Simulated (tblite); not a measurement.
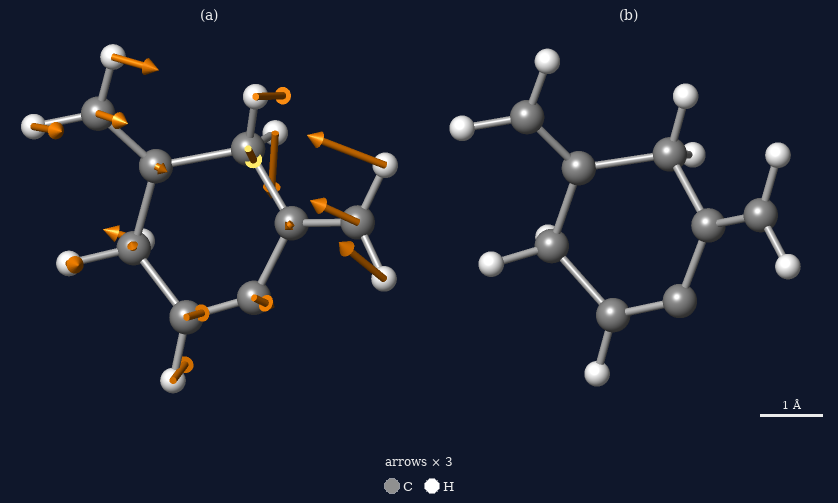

The structure of C$_{8}$H$_{9}$ (multiplicity 2) before (left) and after (right) a relaxation, at one scale. The orange arrows give the displacements, 3 times their true length.

A ball-and-stick model, seen at a tilt.

Level of theory: GFN2-xTB geometry optimisation, gas phase in tblite 0.8.0. 

Summarise the run.

The energy falls by 24.8 kJ/mol in 86 geometry steps. The atom that moves furthest after the best rigid fit is an H atom (0.51 Å). By element the largest moves are H 0.51 Å, C 0.34 Å. Near-neighbour distances that change, for instance: C–C 1.552 → 1.502 Å, C–C 1.501 → 1.528 Å, C–C 1.346 → 1.325 Å, C–H 1.102 → 1.092 Å. Among the angles between lasting bonds that change: C–C–C 134.8° → 128.1°, C–C–C 121.1° → 126.4°, C–C–H 120.9° → 115.9°.

Timing: the GFN2-xTB geometry optimisation behind this (17 atoms in its input) took 0.45 s (wall time) on one thread of Arm Neoverse V2, with a peak memory of 0.18 GiB. The host was shared with other jobs, which can slow a run.
